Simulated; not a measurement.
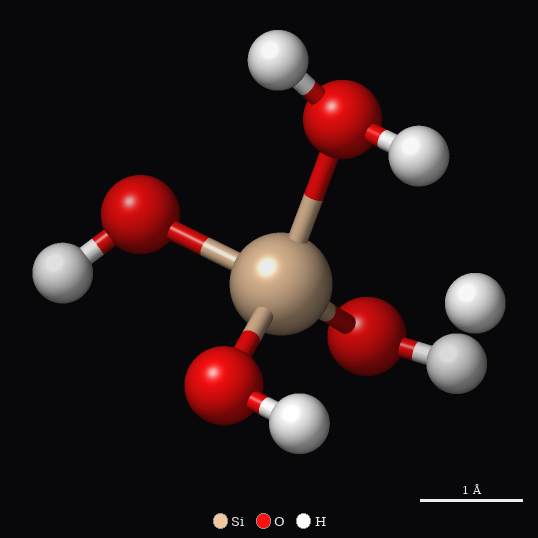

Simulated data, not a measurement (program: the program).

A ball-and-stick model of a molecule. Every bond is drawn as one stick, whatever its order.

Geometry: start.

**Count the atoms of each element.**

H6O4Si, 11 atoms: 6 hydrogen, 4 oxygen and 1 silicon. Judged by distances it falls into 2 fragments: H5O4Si, H.

**How many bonds of each kind are drawn?**

5 O–H, 4 O–Si. Sticks follow a distance rule.

Run time: the PBE0-D4/def2-SVP run behind this (11 atoms in its input) needed 32 s of wall time on 8 threads of Arm Neoverse V1. The host was shared with other jobs. The program was a development build.
